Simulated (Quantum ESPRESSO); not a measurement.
# Thickness dependence of 1T-TiTe2, part 2 of 7

Aim: screening, gap and ionisation potential of 1T-TiTe2 against the number of layers.

Quantum ESPRESSO 7.5; plane-wave DFT, PBE, GBRV ultrasoft pseudopotentials.

So far. Step 2 (Relaxing cell and ions, 1 layer):  The last row is no step: it is a fresh SCF in the final cell with a new plane-wave basis, +0 meV from the row before.

### Step 3. SCF with pw.x, 1 layer: no field

The zero-field run is the reference. tefield and dipfield are on already, so that all runs share k-points and boundary.

Level of this step: plane-wave DFT, PBE, GBRV ultrasoft pseudopotentials (Quantum ESPRESSO 7.5).

Input file n1.f0.in:

```
&control
  prefix = 'n1.f0'
  outdir = './out'
  pseudo_dir = './pseudo'
  calculation = 'scf'
  tprnfor = .true.
  tefield = .true.
  dipfield = .true.
/
&system
  ibrav = 0
  nat = 3
  ntyp = 2
  ecutwfc = 40
  ecutrho = 200
  occupations = 'smearing'
  smearing = 'fd'
  degauss = 0.004
  edir = 3
  emaxpos = 0.97
  eopreg = 0.04
  eamp = 0.0
  nbnd = 16
/
&electrons
  conv_thr = 1e-09
  mixing_beta = 0.4
  electron_maxstep = 120
  mixing_mode = 'plain'
/
ATOMIC_SPECIES
  Te  127.6000  te_pbe_v1.uspp.F.UPF
  Ti  47.8670  ti_pbe_v1.4.uspp.F.UPF
CELL_PARAMETERS angstrom
  3.68543911000000 0.00000000000000 0.00000000000000
  -1.84271955500000 3.19168389300000 0.00000000000000
  0.00000000000000 0.00000000000000 20.67592165300000
ATOMIC_POSITIONS crystal
  Te  0.666666666700 0.333333333300 0.414867980000
  Ti  0.000000000000 0.000000000000 0.500000000000
  Te  0.333333333300 0.666666666700 0.585132020000
K_POINTS automatic
  12 12 1 0 0 0
```

The run is started by

```bash
$ OMP_NUM_THREADS=1 mpirun -n 4 pw.x -nk 4 -in n1.f0.in > n1.f0.out
```

What it wrote:

```text
[banner, memory and clock lines left out]
Program PWSCF v.7.5 starts
[citation notice left out]

[...]
bravais-lattice index     =            0
     lattice parameter (alat)  =       6.9645  a.u.
     unit-cell volume          =    1641.2343 (a.u.)^3
     number of atoms/cell      =            3
     number of atomic types    =            2
     number of electrons       =        24.00
     number of Kohn-Sham states=           16
     kinetic-energy cutoff     =      40.0000  Ry
     charge density cutoff     =     200.0000  Ry
     scf convergence threshold =      1.0E-09
     mixing beta               =       0.4000
     number of iterations used =            8  plain     mixing
     Exchange-correlation=  SLA  PW   PBX  PBC
                           (   1   4   3   4   0   0   0)

[...]
PseudoPot. # 1 for Te read from file:
     ./pseudo/te_pbe_v1.uspp.F.UPF
     Pseudo is Ultrasoft + core correction, Zval =  6.0
     Generated by new atomic code, or converted to UPF format
     Using radial grid of  891 points,  5 beta functions with:
                l(1) =   0
                l(2) =   0
                l(3) =   1
                l(4) =   1
                l(5) =   2
     Q(r) pseudized with  6 coefficients,  rinner =    1.800   1.800   1.800
                                                       1.800   1.800

     PseudoPot. # 2 for Ti read from file:
     ./pseudo/ti_pbe_v1.4.uspp.F.UPF
     Pseudo is Ultrasoft + core correction, Zval = 12.0
     Generated by new atomic code, or converted to UPF format
     Using radial grid of  851 points,  6 beta functions with:
                l(1) =   0
                l(2) =   0
                l(3) =   1
                l(4) =   1
                l(5) =   2
                l(6) =   2
     Q(r) pseudized with  6 coefficients,  rinner =    1.000   1.000   1.000
                                                       1.000   1.000

     atomic species   valence    mass     pseudopotential
     Te                6.00   127.60000     Te( 1.00)
     Ti               12.00    47.86700     Ti( 1.00)

     No symmetry found

[...]
number of k points=    74  Fermi-Dirac smearing, width (Ry)=  0.0040
[...]
Dense  grid:    78559 G-vectors     FFT dimensions: (  32,  32, 180)

     Smooth grid:    55939 G-vectors     FFT dimensions: (  30,  30, 160)

     Initial potential from superposition of free atoms

     starting charge      22.9995, renormalised to      24.0000

     negative rho (up, down):  4.321E-03 0.000E+00

     Adding external electric field

     Computed dipole along edir(3) :
        Dipole                0.0000 Ry au,          0.0000 Debye
        Dipole field          0.0000 Ry au,

        Potential amp.       -0.0000 Ry
        Total length         37.5090 bohr

     Starting wfcs are   18 randomized atomic wfcs

     per-process dynamical memory:    77.1 Mb

     Self-consistent Calculation

     iteration #  1     ecut=    40.00 Ry     beta= 0.40
     Davidson diagonalization with overlap
     ethr =  1.00E-02,  avg # of iterations =  2.0

     negative rho (up, down):  3.940E-03 0.000E+00

     Adding external electric field

     Computed dipole along edir(3) :
        Dipole                0.0004 Ry au,          0.0010 Debye
        Dipole field          0.0000 Ry au,

        Potential amp.       -0.0002 Ry
        Total length         37.5090 bohr

     total energy              =    -171.85579613 Ry
     estimated scf accuracy    <       1.18002730 Ry

     iteration #  2     ecut=    40.00 Ry     beta= 0.40
[...]
negative rho (up, down):  3.873E-03 0.000E+00

[...]
Dipole               -0.0001 Ry au,         -0.0004 Debye
[...]
total energy              =    -172.13424026 Ry
     estimated scf accuracy    <       3.56294873 Ry

     iteration #  3     ecut=    40.00 Ry     beta= 0.40
[...]
negative rho (up, down):  3.823E-03 0.000E+00

[...]
Dipole                0.0001 Ry au,          0.0003 Debye
[...]
total energy              =    -172.45533531 Ry
     estimated scf accuracy    <       0.27200429 Ry

     iteration #  4     ecut=    40.00 Ry     beta= 0.40
[...]
negative rho (up, down):  3.891E-03 0.000E+00

[...]
Dipole               -0.0007 Ry au,         -0.0019 Debye
[...]
total energy              =    -172.26243774 Ry
     estimated scf accuracy    <       0.46984911 Ry

     iteration #  5     ecut=    40.00 Ry     beta= 0.40
[...]
negative rho (up, down):  4.036E-03 0.000E+00

[...]
Dipole                0.0001 Ry au,          0.0002 Debye
[...]
total energy              =    -172.39883548 Ry
     estimated scf accuracy    <       0.88725001 Ry

     iteration #  6     ecut=    40.00 Ry     beta= 0.40
[...]
negative rho (up, down):  4.153E-03 0.000E+00

[...]
Dipole               -0.0029 Ry au,         -0.0074 Debye
[...]
total energy              =    -172.42368513 Ry
     estimated scf accuracy    <       0.23250378 Ry

[...]
iteration # 16     ecut=    40.00 Ry     beta= 0.40
[...]
negative rho (up, down):  4.061E-03 0.000E+00

[...]
Dipole                0.0000 Ry au,          0.0000 Debye
[...]
total energy              =    -172.40061936 Ry
     estimated scf accuracy    <       0.00000018 Ry

     iteration # 17     ecut=    40.00 Ry     beta= 0.40
[...]
negative rho (up, down):  4.061E-03 0.000E+00

[...]
Dipole                0.0000 Ry au,          0.0000 Debye
[...]
total energy              =    -172.40061936 Ry
     estimated scf accuracy    <       0.00000003 Ry

     iteration # 18     ecut=    40.00 Ry     beta= 0.40
[...]
negative rho (up, down):  4.060E-03 0.000E+00

[...]
Dipole                0.0000 Ry au,          0.0000 Debye
[...]
total energy              =    -172.40061937 Ry
     estimated scf accuracy    <          6.0E-09 Ry

     iteration # 19     ecut=    40.00 Ry     beta= 0.40
[...]
negative rho (up, down):  4.060E-03 0.000E+00

[...]
Dipole               -0.0000 Ry au,         -0.0001 Debye
[...]
End of self-consistent calculation

          k = 0.0000 0.0000 0.0000 (  6913 PWs)   bands (ev):

   -57.9752 -34.2230 -34.2230 -34.2007 -12.7646 -11.9592  -4.9748  -2.1951
    -1.9322  -1.9322  -0.1174  -0.0731  -0.0731   0.7677   0.7677   2.9409

          k = 0.0000 0.0962 0.0000 (  6934 PWs)   bands (ev):

   -57.9749 -34.2266 -34.2239 -34.1999 -12.6825 -11.9024  -4.8819  -2.5268
    -1.9222  -1.7260  -0.5502  -0.2919  -0.1220   0.7056   0.9036   2.4567

[...]
the Fermi energy is    -0.5711 ev

!    total energy              =    -172.40061937 Ry
     estimated scf accuracy    <          9.1E-10 Ry
     smearing contrib. (-TS)   =      -0.00090956 Ry
     internal energy E=F+TS    =    -172.39970980 Ry

     The total energy is F=E-TS. E is the sum of the following terms:
     one-electron contribution =    -724.07192451 Ry
     hartree contribution      =     362.42734550 Ry
     xc contribution           =     -46.97270769 Ry
     ewald contribution        =     236.21757690 Ry
     electric field correction =       0.00000000 Ry

     convergence has been achieved in  19 iterations

     negative rho (up, down):  4.060E-03 0.000E+00

     Forces acting on atoms (cartesian axes, Ry/au):

     atom    1 type  1   force =     0.00000001   -0.00000006   -0.00481842
     atom    2 type  2   force =    -0.00000000    0.00000000   -0.00000185
     atom    3 type  1   force =    -0.00000001    0.00000005    0.00482027

     Total force =     0.006816     Total SCF correction =     0.000028

[...]
```

Run time: 68 s. Hardware: 4 MPI ranks of Arm Neoverse V1, shared host; peak memory 0.75 GiB.

Read from the output:

| Property | Result |
| --- | --- |
| free energy | -2345.6299 eV |
| energy at zero smearing | -2345.6237 eV |
| Fermi energy | -0.5711 eV |
| dipole along the normal | -2.08e-5 e·Å |
| valence top, on the run's zero | -0.07311 eV |
| conduction bottom, on the run's zero | -0.7506 eV |

By band count these two levels touch or overlap: there is no gap, and they are no band edges.

The run needed 19 iterations to bring the estimated error under 1e-09 Ry; the largest force on any atom, held or free, is 0.12 eV/Å.

### Step 4. Electrostatic potential, 1 layer

The vacuum level is read from the electrostatic potential (plot_num = 11), averaged over planes.

Input file n1.f0.pot.in:

```
&inputpp
  prefix = 'n1.f0'
  outdir = './out'
  filplot = 'n1.f0.pot.dat'
  plot_num = 11
/
```

The run is started by

```bash
$ OMP_NUM_THREADS=1 mpirun -n 4 pp.x -in n1.f0.pot.in > n1.f0.pot.out
```

What it wrote:

```text
[banner, memory and clock lines left out]
Program POST-PROC v.7.5 starts

          URL

     ./out/n1.f0.save/

     IMPORTANT: XC functional enforced from input :
     Exchange-correlation= PBE
                           (   1   4   3   4   0   0   0)
     Any further DFT definition will be discarded
     Please, verify this is what you really want

     negative rho (up, down):  4.060E-03 0.000E+00

     Adding external electric field

     Computed dipole along edir(3) :
        Dipole               -0.0000 Ry au,         -0.0001 Debye
        Dipole field         -0.0000 Ry au,

        Potential amp.        0.0000 Ry
        Total length         37.5090 bohr

     Calling punch_plot, plot_num =  11

     Adding external electric field

     Computed dipole along edir(3) :
        Dipole               -0.0000 Ry au,         -0.0001 Debye
        Dipole field         -0.0000 Ry au,

        Potential amp.        0.0000 Ry
        Total length         37.5090 bohr

     Writing data to file  n1.f0.pot.dat
     Message from routine chdens:
     namelist plot not found or invalid, exiting
```

The job ended after 0.97 s (4 MPI ranks; peak memory 0.1 GiB).

Numbers from this step:

| Item | Value |
| --- | --- |
| work function of the upper face | 4.765 eV |
| slope of the potential above | 7.89e-5 eV/Å |
| upper vacuum line continued to the top atoms, over the Fermi level | 4.765 eV |
| work function of the lower face | 4.765 eV |
| slope of the potential below | -5.99e-5 eV/Å |
| lower vacuum line continued to the bottom atoms, over the Fermi level | 4.764 eV |

Electrostatic potential energy of an electron, with the sawtooth; zero at the Fermi level. The potential energy, planar mean by z:

```csv
z (Å),"potential energy, planar mean (eV)"
0,4.76
2,4.76
4,4.76
6,4.72
8,7.53
10,-8.91
12,19.7
14,4.48
16,4.76
18,4.77
20,4.76
```

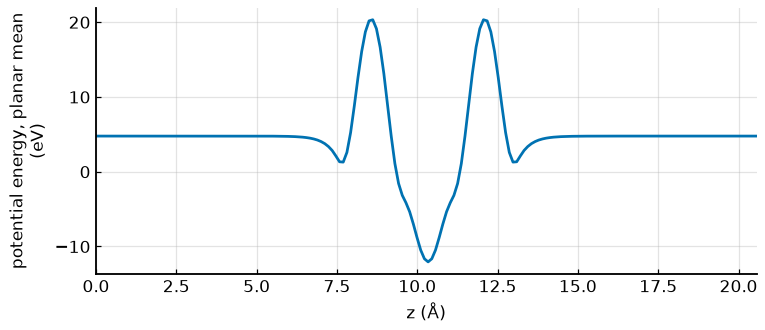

Potential energy, planar mean, plotted against z.

### Step 5. Ground state, 1 layer: field 0.1 V/Å

eamp is the field in Hartree atomic units (1 a.u. = 51.42 V/Å). With dipfield on, it is the field in the vacuum beside an isolated sheet. The run starts from the density of the one before.

n1.f1.in, as its differences from the input of step 3:

```diff
@@ -1,3 +1,3 @@
 &control
-  prefix = 'n1.f0'
+  prefix = 'n1.f1'
   outdir = './out'
@@ -21,3 +21,3 @@
   eopreg = 0.04
-  eamp = 0.0
+  eamp = 0.00194469
   nbnd = 16
@@ -29,2 +29,3 @@
   mixing_mode = 'plain'
+  startingpot = 'file'
 /
```

The run is started by

```bash
$ cp -r out/n1.f0.save out/n1.f1.save
$ OMP_NUM_THREADS=1 mpirun -n 4 pw.x -nk 4 -in n1.f1.in > n1.f1.out
```

What it wrote:

```text
[banner, memory and clock lines left out]
Program PWSCF v.7.5 starts
[...]
number of electrons       =        24.00
     number of Kohn-Sham states=           16
     kinetic-energy cutoff     =      40.0000  Ry
     charge density cutoff     =     200.0000  Ry
[...]
number of k points=    74  Fermi-Dirac smearing, width (Ry)=  0.0040
[...]
Dense  grid:    78559 G-vectors     FFT dimensions: (  32,  32, 180)
[...]
The initial density is read from file :
[...]
negative rho (up, down):  4.060E-03 0.000E+00
[...]
Starting wfcs are   18 randomized atomic wfcs
[...]
negative rho (up, down):  4.055E-03 0.000E+00
[...]
estimated scf accuracy    <       0.01930979 Ry
[...]
negative rho (up, down):  4.045E-03 0.000E+00
[...]
estimated scf accuracy    <       0.33234628 Ry
[...]
negative rho (up, down):  4.047E-03 0.000E+00
[...]
estimated scf accuracy    <       0.00093397 Ry
[...]
negative rho (up, down):  4.051E-03 0.000E+00
[...]
estimated scf accuracy    <       0.00001296 Ry
[...]
negative rho (up, down):  4.054E-03 0.000E+00
[...]
estimated scf accuracy    <       0.00000149 Ry
[...]
negative rho (up, down):  4.056E-03 0.000E+00
[...]
estimated scf accuracy    <       0.00000031 Ry
[...]
negative rho (up, down):  4.057E-03 0.000E+00
[...]
estimated scf accuracy    <       0.00000012 Ry
[...]
negative rho (up, down):  4.058E-03 0.000E+00
[...]
estimated scf accuracy    <       0.00000002 Ry
[...]
negative rho (up, down):  4.059E-03 0.000E+00
[...]
Computed dipole along edir(3) :
        Dipole                0.0762 Ry au,          0.1937 Debye
        Dipole field          0.0006 Ry au,
        E field amplitude [Ha a.u.]:  1.9447E-03
        Potential amp.        0.1021 Ry
        Total length         37.5090 bohr
[...]
the Fermi energy is    -0.5572 ev
!    total energy              =    -172.40076760 Ry
     estimated scf accuracy    <          3.2E-10 Ry
     smearing contrib. (-TS)   =      -0.00090957 Ry
     internal energy E=F+TS    =    -172.39985802 Ry
[...]
one-electron contribution =    -724.07152010 Ry
     hartree contribution      =     362.42704735 Ry
     xc contribution           =     -46.97271022 Ry
     ewald contribution        =     236.21757690 Ry
     electric field correction =      -0.00025195 Ry
     convergence has been achieved in   9 iterations
     negative rho (up, down):  4.059E-03 0.000E+00
[...]
Total force =     0.006848     Total SCF correction =     0.000018
[...]
```

It took 42 s on 4 MPI ranks; peak memory 0.55 GiB; 2.8 min of CPU time.

This step gave:

* free energy: -2345.6319 eV
* energy at zero smearing: -2345.6258 eV
* Fermi energy: -0.5572 eV
* dipole along the normal: 0.04033 e·Å
* valence top, on the run's zero: -0.05923 eV
* conduction bottom, on the run's zero: -0.7367 eV

By band count these two levels touch or overlap: there is no gap, and they are no band edges.

(Part 2 of 7 ends here.)

[Logs are printed without paths, hosts, clocks, repeated set-up lines and the standing remarks that a program may print on its own settings, such as how far it seeks lower states.]

[Hosts, paths, dates, database ids (printed as entryN), source tags and the programs' standing remarks are cut or masked in the printed files.]

[Maps of the electrostatic potential energy from the unnamed code leave out the sawtooth potential of an applied field or a dipole correction, so their vacuum need not be flat; planar profiles and work functions include it.]
